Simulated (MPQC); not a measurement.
# [BPH5]− (SMILES [BH3-]P) at 3 levels

Wanted: a comparison of 3 runs (PBE0/pc-1, UBLYP/6-311G**, MP2/6-31++G**) of [BPH5]−. 

The results are computed with MPQC 2.3.1.

5 further runs of the same task are left out: 2 that didn't finish, 3 set aside as unsound or not needed.

## Step 1: The structure to begin with

The species is [BPH5]− (7 atoms), meant as a singlet with charge -1. SMILES: `[BH3-]P`. The coordinates come from a GFN2-xTB relaxation.

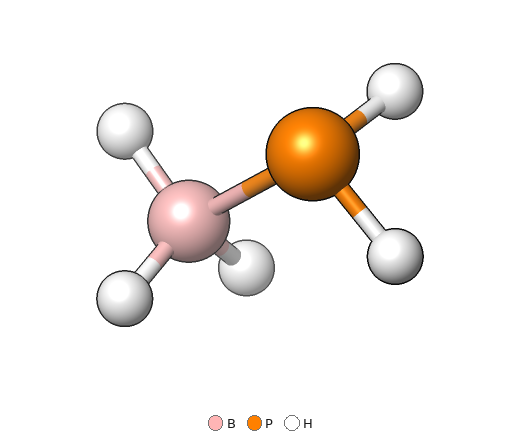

Viewed from a chosen angle; boron pink, phosphorus orange, hydrogen white.

## Step 2: Energy and forces at PBE0/pc-1 (run 1)

File input.in:

```
% BH5P
molecule<Molecule>: (
   symmetry = c1
   unit = bohr
   { atoms geometry } = {
      B  [ -0.95642819    -0.98246861    -0.68755795 ]
      P  [ 1.31804618     0.56727689     1.88090110 ]
      H  [ -2.99400648    -1.21741826     0.32960603 ]
      H  [ -0.05170291    -3.02573498    -1.18550079 ]
      H  [ -1.05356011     0.38843320    -2.51399715 ]
      H  [ 0.41405789     3.02265473     1.83511304 ]
      H  [ 3.32357472     1.24727593     0.34145461 ]
   }
)
basis<GaussianBasisSet>: (
   name = "pc-1"
   molecule = $:molecule
   basisdir = "."
   puream = yes
)
mpqc: (
   checkpoint = no
   savestate = no
   restart = no
   do_energy = yes
   do_gradient = yes
   optimize = no
   mole<CLKS>: (
      molecule = $:molecule
      basis = $:basis
      total_charge = -1
      memory = 1000000000
      print_evals = yes
      print_npa = yes
      maxiter = 60
      functional<SumDenFunctional>: (
         a0 = 0.25
         coefs = [ 0.75 1 ]
         funcs: [ <PBEXFunctional>: () <PBECFunctional>: () ]
      )
      integrator<RadialAngularIntegrator>: ( grid = medium )
      guess_wavefunction<ExtendedHuckelWfn>: (
         molecule = $:molecule
         total_charge = -1
         multiplicity = 1
         basis<GaussianBasisSet>: (
            name = "STO-3G"
            molecule = $:molecule
         )
      )
   )
)
```

The basis set pc-1 is read from a file made from the Basis Set Exchange's data (not shown).

On the command line:

```
$ mpqc input.in > input.out
```

The log of the run:

```text
MPQC: Massively Parallel Quantum Chemistry
[...]
  CLSCF::init: total charge = -1
[...]
  nbasis = 57
[...]
  Integrated electron density error = -0.000741604640
  iter     1 energy = -367.5030632643 delta = 1.43421e-01
  Integrated electron density error = -0.000011563899
  iter     2 energy = -368.9954017958 delta = 4.79684e-02
[...]
  Integrated electron density error = -0.000003278937
  iter    10 energy = -369.0472039616 delta = 3.93696e-07
  Integrated electron density error = -0.000003278911
  iter    11 energy = -369.0472039616 delta = 1.17304e-07
  Integrated electron density error = -0.000003278909
  iter    12 energy = -369.0472039616 delta = 1.05726e-08
[...]
  LUMO is    14   A =   0.231806
  total scf energy = -369.0472039616
[...]
  Integrated electron density error = -0.000003281114
  Total Gradient:
[...]
Value of the MolecularEnergy: -369.0472039616
  Gradient of the MolecularEnergy:
      1   -0.0053681097
      2   -0.0041926091
      3   -0.0050781713
      4    0.0069917238
      5    0.0236879376
      6   -0.0143232486
      7    0.0087512613
      8    0.0017219985
      9   -0.0028531874
     10   -0.0023616182
     11    0.0086232335
     12    0.0029106982
[...]
        symmetry = c1
[...]
```

Wall time 70 s (1 thread of Intel Xeon at 2.50GHz (Skylake/Cascade Lake), shared host).

## Step 3: The energy at UBLYP/6-311G(d,p) (run 2)

File mol.in:

```
% UKS/6-311G**
multiplicity: 1
symmetry: c1
basis: 6-311G**
molecule: (bohr)
  B   -0.95642819  -0.98246861  -0.68755795
  P    1.31804618   0.56727689   1.88090110
  H   -2.99400648  -1.21741826   0.32960603
  H   -0.05170291  -3.02573498  -1.18550079
  H   -1.05356011   0.38843320  -2.51399715
  H    0.41405789   3.02265473   1.83511304
  H    3.32357472   1.24727593   0.34145461
charge: -1
method: UKS (xc = BLYP grid = coarse)
memory: 1000000000
checkpoint: no
```

On the command line:

```
$ mpqc mol.in > mol.out
```

The log of the run:

```text
MPQC: Massively Parallel Quantum Chemistry
[...]
      USCF::init: total charge = -1
[...]
      iter     1 energy = -363.5061403737 delta = 4.67388e-01
[...]
  Integrated electron density error = -0.000666901638
  iter     1 energy = -368.6304235781 delta = 7.65642e-02
  Integrated electron density error = -0.000670675447
  iter     2 energy = -369.1964524036 delta = 2.29801e-02
[...]
  Integrated electron density error = 0.000012933012
  iter    13 energy = -369.2107892977 delta = 4.26163e-06
  Integrated electron density error = 0.000012934206
  iter    14 energy = -369.2107892974 delta = 1.95762e-06
  Integrated electron density error = 0.000012934296
  iter    15 energy = -369.2107892970 delta = 1.07142e-06
  Integrated electron density error = 0.000012933742
  iter    16 energy = -369.2107892940 delta = 2.15163e-06
[...]
  <S^2>      = -0.000000
  total scf energy = -369.2107892940
Value of the MolecularEnergy: -369.2107892940
[...]
        symmetry = c1
[...]
        nbasis = 74
[...]
      nalpha = 13
      nbeta = 13
[...]
```

Wall time 62 s (1 thread of Intel Xeon at 2.50GHz (Skylake/Cascade Lake), shared host); peak memory 0.5 GiB.

## Step 4: A single-point energy at MP2/6-31++G(d,p) (spherical functions) (run 3)

File input.in:

```
% emacs should use -*- KeyVal -*- mode
molecule<Molecule>: (
  symmetry = c1
  unit = bohr
  { atoms geometry } = {
    B  [ -0.95642819  -0.98246861  -0.68755795 ]
    P  [ 1.31804618   0.56727689   1.88090110 ]
    H  [ -2.99400648  -1.21741826   0.32960603 ]
    H  [ -0.05170291  -3.02573498  -1.18550079 ]
    H  [ -1.05356011   0.38843320  -2.51399715 ]
    H  [ 0.41405789   3.02265473   1.83511304 ]
    H  [ 3.32357472   1.24727593   0.34145461 ]
  }
)
basis<GaussianBasisSet>: (
  name = "6-31++G**"
  molecule = $:molecule
  puream = yes
)
mpqc: (
  checkpoint = no
  savestate = no
  restart = no
  do_energy = yes
  do_gradient = no
  optimize = no
  mole<MBPT2>: (
    molecule = $:molecule
    basis = $:basis
    memory = 1000000000
    method = mp
    nfzc = 6
    reference<CLHF>: (
      molecule = $:molecule
      basis = $:basis
      total_charge = -1
      memory = 1000000000
      print_evals = yes
      maxiter = 60
      guess_wavefunction<CLHF>: (
        molecule = $:molecule
        total_charge = -1
        memory = 1000000000
        value_accuracy = 1e-3
        basis<GaussianBasisSet>: (
          name = "3-21G"
          molecule = $:molecule
        )
      )
    )
  )
)
```

On the command line:

```
$ mpqc input.in > input.out
```

The log of the run:

```text
MPQC: Massively Parallel Quantum Chemistry
[...]
      CLSCF::init: total charge = -1
[...]
      nbasis = 32
[...]
      iter     1 energy = -365.9386556572 delta = 2.37704e-01
[...]
  LUMO is    14   A =   0.171107
  total scf energy = -368.3085111406
[...]
  MP2 correlation energy [au]:         -0.241343862329
  MP2 energy [au]:                   -368.549855002880
Value of the MolecularEnergy: -368.5498550029
[...]
        symmetry = c1
[...]
```

Wall time 49 s (1 thread of Intel Xeon at 2.50GHz (Skylake/Cascade Lake), shared host); peak memory 0.41 GiB.

## Step 5: Overview of the runs

| run | level | task | starting guess | energy (Eh) | HOMO energy (eV) | LUMO energy (eV) | HOMO–LUMO gap (eV) | wall time |
| --- | --- | --- | --- | --- | --- | --- | --- | --- |
| 1 | PBE0/pc-1 | gradient | huckel STO-3G | -369.047204 | -0.93 | 6.31 | 7.24 | 70 s |
| 2 | UBLYP/6-311G** | energy | program's own | -369.210789 | – | – | – | 62 s |
| 3 | MP2/6-31++G** (spherical functions) | energy | 3-21G | -368.549855 | -3.58 | 4.66 | 8.23 | 49 s |

## Step 6: What came out

```
                                                    quantity          value
                                         run 3: total energy  -368.54986 Eh
                  run 3: HOMO energy (Hartree–Fock orbitals)       -3.58 eV
                  run 3: LUMO energy (Hartree–Fock orbitals)        4.66 eV
run 3: HOMO–LUMO gap (to an unbound level, set by the basis)        8.23 eV
          run 3: correlation energy (6 core orbitals frozen)     -241.3 mEh
```

Totals of different functionals can't be ranked against each other. All runs together took 3 min, the longest 70 s.
